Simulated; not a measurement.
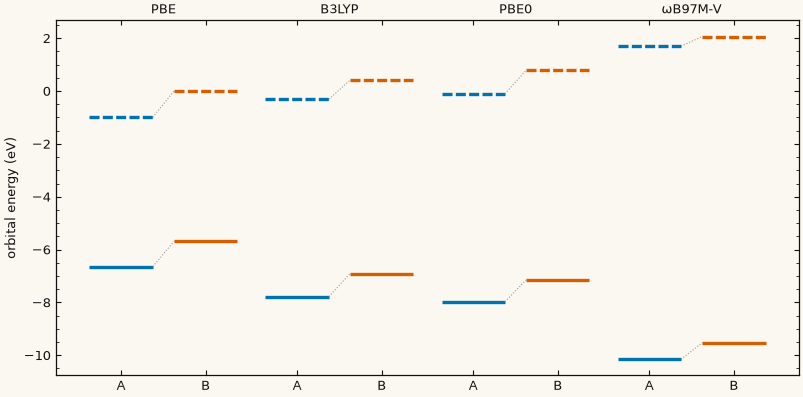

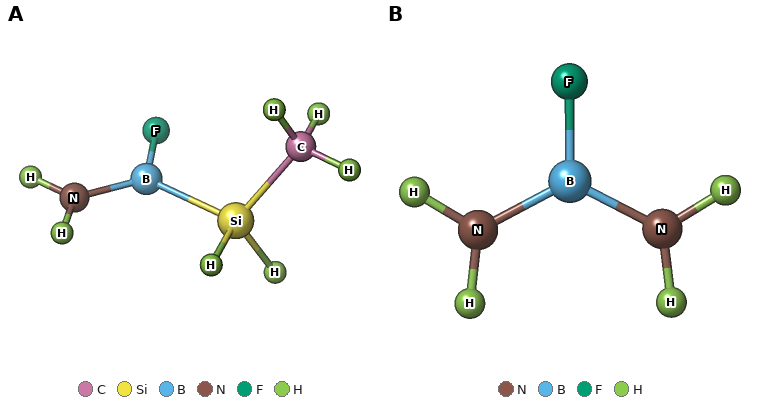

One change: A, CH₇BFNSi (SMILES C[SiH2]B(N)F), becomes B, BN₂H₄F (SMILES NB(N)F). CH₅Si (bound through Si) on B is replaced by NH₂. HOMO (solid) and LUMO (dashed) computed in def2-TZVPP at PBE0-D4/def2-TZVP geometries, both minima by their frequencies, gas phase. Empty levels above zero depend strongly on the basis.

What does the change do to HOMO and LUMO?

PBE: the HOMO rises by 0.95 eV, the LUMO rises by 0.99 eV, and the separation goes from 5.65 to 5.69 eV. B3LYP: the HOMO rises by 0.87 eV, the LUMO rises by 0.72 eV, and the separation goes from 7.47 to 7.32 eV. PBE0: the HOMO rises by 0.82 eV, the LUMO rises by 0.89 eV, and the separation goes from 7.87 to 7.93 eV. ωB97M-V: the HOMO rises by 0.63 eV, the LUMO rises by 0.36 eV, and the separation goes from 11.85 to 11.59 eV.

Do the functionals agree on the effect?

They agree on the direction for both levels; the HOMO shift lies between 0.63 and 0.95 eV and the LUMO shift between 0.36 and 0.99 eV, while the separations themselves differ by up to 6.2 eV between functionals.

Known limits of this run: one conformer of each flexible molecule.
